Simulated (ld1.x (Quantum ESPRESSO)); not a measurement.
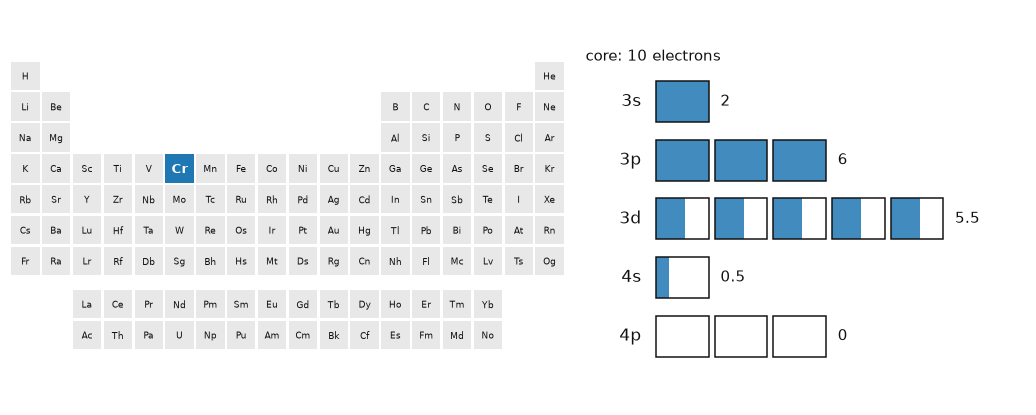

Left, the place of chromium in the periodic table; right, the valence shells of the reference configuration: a box for each of the 2l + 1 orbitals, shaded by the share of the shell that is filled, with the electron count at the right.

## Pseudopotential generation: Cr (part 1 of 2)

System: chromium (Cr, Z = 24), core [Ne], reference valence 3s2 3p6 3d5.5 4s0.5 4p0, valence charge 14.
Method: ultrasoft potential, PBEsol, scalar-relativistic, made with ld1.x (Quantum ESPRESSO) 7.5.

### The input
```
 &input
   title='Cr', zed=24., rel=1, dft='PBESOL', iswitch=3,
   config='[Ar] 3d5.5 4s0.5 4p0',
   nld=3, rlderiv=2.15, eminld=-7.0, emaxld=5.0, deld=0.02
 /
 &inputp
   pseudotype=3, tm=.true., lloc=-1, rcloc=1.30,
   nlcc=.false.,
   which_augfun='PSQ', rmatch_augfun_nc=.true.,
   file_pseudopw='Cr.UPF', file_wfcaegen='ae.wfc', file_wfcncgen='nc.wfc', file_beta='beta', file_chi='chi', file_wfcusgen='us.wfc'
 /
6
3S  1  0   2.00   0.00  1.55  1.95  0.0
4S  2  0   0.50   0.00  1.55  1.95  0.0
3P  2  1   6.00   0.00  1.45  1.80  0.0
4P  3  1   0.00   0.00  1.45  1.80  0.0
3D  3  2   5.50   0.00  1.10  1.20  0.0
3D  3  2   0.00   0.35  1.10  1.20  0.0
 &test
   configts(1)='3s2 3p6 3d5.5 4s0.5 4p0'
 /
```

### Input of the test run
```
 &input
   title='Cr', zed=24., rel=1, dft='PBESOL', iswitch=2,
   config='[Ar] 3d5.5 4s0.5 4p0'
 /
 &test
   file_pseudo='Cr.UPF', nconf=8,
   configts(1)='3s2 3p6 3d5.5 4s0.5 4p0',
   configts(2)='3s2 3p6 3d5 4s1 4p0',
   configts(3)='3s2 3p6 3d5 4s0 4p0',
   configts(4)='3s2 3p6 3d4 4s0 4p0',
   configts(5)='3s2 3p6 3d5 4s0 4p1',
   configts(6)='3s2 3p6 3d5 4s0.5 4p0',
   configts(7)='3s2 3p6 3d6 4s0 4p0',
   configts(8)='3s1 3p6 3d5 4s1 4p0'
 /
```

Hardware: 1 CPU thread, shared host.

Run as:
```bash
ld1.x < Cr.in > Cr.out
```

### The program's output
```
     Program LD1 v.7.5
     --------------------------- All-electron run ----------------------------

     Cr
     scalar relativistic calculation

     atomic number is 24.00
     dft =PBESOL   lsd =0 sic =0 latt =0  beta=0.20 tr2=1.0E-14
     Exchange-correlation= PBESOL
                           (   1   4  10   8   0   0   0)
     mesh =1183 r(mesh) =  99.18097 a.u. xmin = -7.00 dx = 0.01250
     1 Ry =  13.60569312 eV, c = 137.03599908

     n l     nl                  e(Ry)          e(Ha)          e(eV)
     1 0     1S 1( 2.00)      -431.6650      -215.8325     -5873.1015
     2 0     2S 1( 2.00)       -48.8680       -24.4340      -664.8836
     2 1     2P 1( 6.00)       -41.0750       -20.5375      -558.8538
     3 0     3S 1( 2.00)        -5.3237        -2.6618       -72.4324
     3 1     3P 1( 6.00)        -3.2374        -1.6187       -44.0467
     3 2     3D 1( 5.50)        -0.1428        -0.0714        -1.9425
     4 0     4S 1( 0.50)        -0.2725        -0.1363        -3.7080
     4 1     4P 1( 0.00)        -0.0609        -0.0305        -0.8292

     final scf error:  8.9E-15 reached in  40 iterations

     Etot =   -2098.853951 Ry,   -1049.426976 Ha,  -28556.362771 eV

     Ekin =    2119.821231 Ry,    1059.910615 Ha,   28841.637143 eV
     Encl =   -5013.251996 Ry,   -2506.625998 Ha,  -68208.768206 eV
     Eh   =     889.710993 Ry,     444.855497 Ha,   12105.134741 eV
     Exc  =     -95.134179 Ry,     -47.567090 Ha,   -1294.366448 eV

     normalization and overlap integrals

     s(1S/1S) =  1.000000  <r> =   0.0636  <r2> =    0.0054  r(max) =   0.0417
     s(2S/2S) =  1.000000  <r> =   0.2934  <r2> =    0.1017  r(max) =   0.2428
     s(2P/2P) =  1.000000  <r> =   0.2600  <r2> =    0.0832  r(max) =   0.1988
     s(3S/3S) =  1.000000  <r> =   0.9042  <r2> =    0.9456  r(max) =   0.7764
     s(3P/3P) =  1.000000  <r> =   0.9698  <r2> =    1.1137  r(max) =   0.7961
     s(3D/3D) =  1.000000  <r> =   1.6387  <r2> =    4.0417  r(max) =   0.8474
     s(4S/4S) =  1.000000  <r> =   3.5075  <r2> =   14.4040  r(max) =   2.8135
     s(4P/4P) =  1.000000  <r> =   5.5262  <r2> =   37.1264  r(max) =   4.0937

     ------------------------ End of All-electron run ------------------------

     --------------------- Generating US pseudopotential ---------------------

      Generating local potential from pseudized AE potential:
      Matching radius rcloc =   1.3000

      Local pseudo, rcloc= 1.313 Estimated cut-off energy=    14.46 Ry
      Wfc-us  3S rcutus= 1.958  Estimated cut-off energy=    14.96 Ry
      Wfc-us  4S rcutus= 1.958  Estimated cut-off energy=    30.81 Ry
      Wfc-us  3P rcutus= 1.817  Estimated cut-off energy=    25.97 Ry
      Wfc-us  4P rcutus= 1.817  Estimated cut-off energy=    49.21 Ry
      Wfc-us  3D rcutus= 1.188  Estimated cut-off energy=    79.99 Ry
      Wfc-us  3D rcutus= 1.188  Estimated cut-off energy=    81.73 Ry

     Q pseudized with Bessel functions
     Expected ecutrho=     349.8213 due to l1=  2   l2=  2

     ------------------- End of pseudopotential generation -------------------

     --------------------------- All-electron run ----------------------------

     Cr
     scalar relativistic calculation

     atomic number is 24.00
     dft =PBESOL   lsd =0 sic =0 latt =0  beta=0.20 tr2=1.0E-14
     Exchange-correlation= PBESOL
                           (   1   4  10   8   0   0   0)
     mesh =1183 r(mesh) =  99.18097 a.u. xmin = -7.00 dx = 0.01250
     1 Ry =  13.60569312 eV, c = 137.03599908

     n l     nl                  e(Ry)          e(Ha)          e(eV)
     1 0     1S 1( 2.00)      -431.6650      -215.8325     -5873.1015
     2 0     2S 1( 2.00)       -48.8680       -24.4340      -664.8836
     2 1     2P 1( 6.00)       -41.0750       -20.5375      -558.8538
     3 0     3S 1( 2.00)        -5.3237        -2.6618       -72.4324
     3 1     3P 1( 6.00)        -3.2374        -1.6187       -44.0467
     3 2     3D 1( 5.50)        -0.1428        -0.0714        -1.9425
     4 0     4S 1( 0.50)        -0.2725        -0.1363        -3.7080
     4 1     4P 1( 0.00)        -0.0609        -0.0305        -0.8292

     final scf error:  8.9E-15 reached in  40 iterations

     Etot =   -2098.853951 Ry,   -1049.426976 Ha,  -28556.362771 eV

     Ekin =    2119.821231 Ry,    1059.910615 Ha,   28841.637143 eV
     Encl =   -5013.251996 Ry,   -2506.625998 Ha,  -68208.768206 eV
     Eh   =     889.710993 Ry,     444.855497 Ha,   12105.134741 eV
     Exc  =     -95.134179 Ry,     -47.567090 Ha,   -1294.366448 eV

     normalization and overlap integrals

     s(1S/1S) =  1.000000  <r> =   0.0636  <r2> =    0.0054  r(max) =   0.0417
     s(2S/2S) =  1.000000  <r> =   0.2934  <r2> =    0.1017  r(max) =   0.2428
     s(2P/2P) =  1.000000  <r> =   0.2600  <r2> =    0.0832  r(max) =   0.1988
     s(3S/3S) =  1.000000  <r> =   0.9042  <r2> =    0.9456  r(max) =   0.7764
     s(3P/3P) =  1.000000  <r> =   0.9698  <r2> =    1.1137  r(max) =   0.7961
     s(3D/3D) =  1.000000  <r> =   1.6387  <r2> =    4.0417  r(max) =   0.8474
     s(4S/4S) =  1.000000  <r> =   3.5075  <r2> =   14.4040  r(max) =   2.8135
     s(4P/4P) =  1.000000  <r> =   5.5262  <r2> =   37.1264  r(max) =   4.0937

     ------------------------ End of All-electron run ------------------------

     Computing logarithmic derivative in   2.15053
     Computing logarithmic derivative in   2.15053
     Computing the partial wave expansion
     R is outside the sphere for l=    0 j= 0.00
     R is outside the sphere for l=    0 j= 0.00
     R is outside the sphere for l=    1 j= 0.00
     R is outside the sphere for l=    1 j= 0.00
     R is outside the sphere for l=    2 j= 0.00
     R is outside the sphere for l=    2 j= 0.00

     ---------------------- Testing the pseudopotential ----------------------

     Cr
     scalar relativistic calculation

     atomic number is 24.00   valence charge is 14.00
     dft =PBESOL   lsd =0 sic =0 latt =0  beta=0.20 tr2=1.0E-14
     mesh =1183 r(mesh) =  99.18097 xmin = -7.00 dx = 0.01250

     n l     nl             e AE (Ry)        e PS (Ry)    De AE-PS (Ry)
     1 0     3S   1( 2.00)       -5.32368       -5.32368       -0.00000
     2 1     3P   1( 6.00)       -3.23737       -3.23737       -0.00000
     3 2     3D   1( 5.50)       -0.14277       -0.14277       -0.00000
     2 0     4S   1( 0.50)       -0.27253       -0.27253        0.00000
     3 1     4P   1( 0.00)       -0.06094       -0.06094       -0.00000

     eps = 7.2E-15  iter = 10

     Etot =   -2098.853951 Ry,   -1049.426976 Ha,  -28556.362771 eV
     Etotps =  -175.560062 Ry,     -87.780031 Ha,   -2388.616323 eV

     Ekin =      47.273809 Ry,      23.636904 Ha,     643.192935 eV
     Encl =    -382.383190 Ry,    -191.191595 Ha,   -5202.588341 eV
     Ehrt =     150.664103 Ry,      75.332052 Ha,    2049.889551 eV
     Ecxc =     -19.700974 Ry,      -9.850487 Ha,    -268.045411 eV
     Epseu=      28.586191 Ry,      14.293096 Ha,     388.934943 eV

     ---------------------- End of pseudopotential test ----------------------
```

### Output of the test run (extracts)
```
     ---------------------- Testing the pseudopotential ----------------------

     Cr
     scalar relativistic calculation

     atomic number is 24.00   valence charge is 14.00
     dft =PBESOL   lsd =0 sic =0 latt =0  beta=0.20 tr2=1.0E-14
     mesh =1183 r(mesh) =  99.18097 xmin = -7.00 dx = 0.01250

     n l     nl             e AE (Ry)        e PS (Ry)    De AE-PS (Ry)
     1 0     3S   1( 2.00)       -5.32368       -5.32368       -0.00000
     2 1     3P   1( 6.00)       -3.23737       -3.23737       -0.00000
     3 2     3D   1( 5.50)       -0.14277       -0.14277       -0.00000
     2 0     4S   1( 0.50)       -0.27253       -0.27253        0.00000
     3 1     4P   1( 0.00)       -0.06094       -0.06094       -0.00000

     eps = 3.8E-15  iter = 10

     Etot =   -2098.853951 Ry,   -1049.426976 Ha,  -28556.362771 eV
     Etotps =  -175.560061 Ry,     -87.780031 Ha,   -2388.616319 eV

     Ekin =      47.273809 Ry,      23.636905 Ha,     643.192940 eV
     Encl =    -382.383190 Ry,    -191.191595 Ha,   -5202.588341 eV
     Ehrt =     150.664103 Ry,      75.332051 Ha,    2049.889550 eV
     Ecxc =     -19.700974 Ry,      -9.850487 Ha,    -268.045411 eV
     Epseu=      28.586191 Ry,      14.293096 Ha,     388.934943 eV

     ---------------------- End of pseudopotential test ----------------------

     ---------------------- Testing the pseudopotential ----------------------

     Cr
     scalar relativistic calculation

     atomic number is 24.00   valence charge is 14.00
     dft =PBESOL   lsd =0 sic =0 latt =0  beta=0.20 tr2=1.0E-14
     mesh =1183 r(mesh) =  99.18097 xmin = -7.00 dx = 0.01250

     n l     nl             e AE (Ry)        e PS (Ry)    De AE-PS (Ry)
     1 0     3S   1( 2.00)       -5.42207       -5.42396        0.00190
     2 1     3P   1( 6.00)       -3.33220       -3.33358        0.00139
     3 2     3D   1( 5.00)       -0.21523       -0.21562        0.00039
     2 0     4S   1( 1.00)       -0.29513       -0.29473       -0.00041
     3 1     4P   1( 0.00)       -0.07013       -0.07196        0.00183

     eps = 3.9E-15  iter = 14

     Etot =   -2098.907094 Ry,   -1049.453547 Ha,  -28557.085811 eV
     Etotps =  -175.613068 Ry,     -87.806534 Ha,   -2389.337514 eV
     dEtot_ae =      -0.053142 Ry
     dEtot_ps =      -0.053007 Ry,   Delta E=      -0.000136 Ry

     Ekin =      47.966962 Ry,      23.983481 Ha,     652.623770 eV
     Encl =    -380.828351 Ry,    -190.414175 Ha,   -5181.433675 eV
     Ehrt =     149.448270 Ry,      74.724135 Ha,    2033.347300 eV
     Ecxc =     -19.573173 Ry,      -9.786586 Ha,    -266.306582 eV
     Epseu=      27.373223 Ry,      13.686612 Ha,     372.431672 eV

     ---------------------- End of pseudopotential test ----------------------

     ---------------------- Testing the pseudopotential ----------------------

     Cr
     scalar relativistic calculation

     atomic number is 24.00   valence charge is 14.00
     dft =PBESOL   lsd =0 sic =0 latt =0  beta=0.20 tr2=1.0E-14
     mesh =1183 r(mesh) =  99.18097 xmin = -7.00 dx = 0.01250

     n l     nl             e AE (Ry)        e PS (Ry)    De AE-PS (Ry)
     1 0     3S   1( 2.00)       -5.93270       -5.93211       -0.00059
     2 1     3P   1( 6.00)       -3.84592       -3.84556       -0.00036
     3 2     3D   1( 5.00)       -0.72348       -0.72329       -0.00019
     2 0     4S   1( 0.00)       -0.72336       -0.72319       -0.00016
     3 1     4P   1( 0.00)       -0.43085       -0.44898        0.01813  !

     eps = 5.9E-15  iter = 11

     Etot =   -2098.401970 Ry,   -1049.200985 Ha,  -28550.213258 eV
     Etotps =  -175.108170 Ry,     -87.554085 Ha,   -2382.468027 eV
     dEtot_ae =       0.451981 Ry
     dEtot_ps =       0.451891 Ry,   Delta E=       0.000090 Ry

     Ekin =      45.931540 Ry,      22.965770 Ha,     624.930442 eV
     Encl =    -373.913783 Ry,    -186.956892 Ha,   -5087.356190 eV
     Ehrt =     142.540554 Ry,      71.270277 Ha,    1939.363036 eV
     Ecxc =     -19.361887 Ry,      -9.680944 Ha,    -263.431896 eV
     Epseu=      29.695406 Ry,      14.847703 Ha,     404.026581 eV

     ---------------------- End of pseudopotential test ----------------------

     ---------------------- Testing the pseudopotential ----------------------

     Cr
     scalar relativistic calculation

     atomic number is 24.00   valence charge is 14.00
     dft =PBESOL   lsd =0 sic =0 latt =0  beta=0.20 tr2=1.0E-14
     mesh =1183 r(mesh) =  99.18097 xmin = -7.00 dx = 0.01250

     n l     nl             e AE (Ry)        e PS (Ry)    De AE-PS (Ry)
     1 0     3S   1( 2.00)       -6.97358      -13.23425        6.26066  !
     2 1     3P   1( 6.00)       -4.87384       -6.97878        2.10494  !
     3 2     3D   1( 4.00)       -1.67673       -0.20879       -1.46795  !
     2 0     4S   1( 0.00)       -1.35405       -1.35405        0.00000
     3 1     4P   1( 0.00)       -0.97237       -0.97237        0.00000

     eps = 6.6E-18  iter = 28

     Etot =   -2097.224933 Ry,   -1048.612467 Ha,  -28534.198853 eV
     Etotps =   -69.176311 Ry,     -34.588155 Ha,    -941.191654 eV
     dEtot_ae =       1.629018 Ry
     dEtot_ps =     106.383751 Ry,   Delta E=    -104.754733 Ry

     Ekin =     -69.176311 Ry,     -34.588155 Ha,    -941.191654 eV
     Encl =       0.000000 Ry,       0.000000 Ha,       0.000000 eV
     Ehrt =       0.000000 Ry,       0.000000 Ha,       0.000000 eV
     Ecxc =       0.000000 Ry,       0.000000 Ha,       0.000000 eV

     ---------------------- End of pseudopotential test ----------------------

     ---------------------- Testing the pseudopotential ----------------------

     Cr
     scalar relativistic calculation

     atomic number is 24.00   valence charge is 14.00
     dft =PBESOL   lsd =0 sic =0 latt =0  beta=0.20 tr2=1.0E-14
     mesh =1183 r(mesh) =  99.18097 xmin = -7.00 dx = 0.01250

     n l     nl             e AE (Ry)        e PS (Ry)    De AE-PS (Ry)
     1 0     3S   1( 2.00)       -5.52496       -5.50107       -0.02389  !
     2 1     3P   1( 6.00)       -3.43633       -3.41241       -0.02392  !
     3 2     3D   1( 5.00)       -0.31487       -0.29527       -0.01960  !
     2 0     4S   1( 0.00)       -0.36355       -0.35579       -0.00776  !
     3 1     4P   1( 1.00)       -0.12683       -0.12470       -0.00214

     eps = 4.1E-15  iter = 14

     Etot =   -2098.676089 Ry,   -1049.338045 Ha,  -28553.942833 eV
     Etotps =  -175.385905 Ry,     -87.692952 Ha,   -2386.246801 eV
     dEtot_ae =       0.177862 Ry
     dEtot_ps =       0.174156 Ry,   Delta E=       0.003706 Ry

     Ekin =      46.663754 Ry,      23.331877 Ha,     634.892714 eV
     Encl =    -379.859898 Ry,    -189.929949 Ha,   -5168.257199 eV
     Ehrt =     148.354102 Ry,      74.177051 Ha,    2018.460389 eV
     Ecxc =     -19.546754 Ry,      -9.773377 Ha,    -265.947135 eV
     Epseu=      29.002891 Ry,      14.501445 Ha,     394.604430 eV

     ---------------------- End of pseudopotential test ----------------------
```

(Continued in part 2.) Outcome of the run: generated, but the overlap operator is not positive, so unusable.

Time and hardware: the run behind this took 3 s on one thread (processor not recorded).
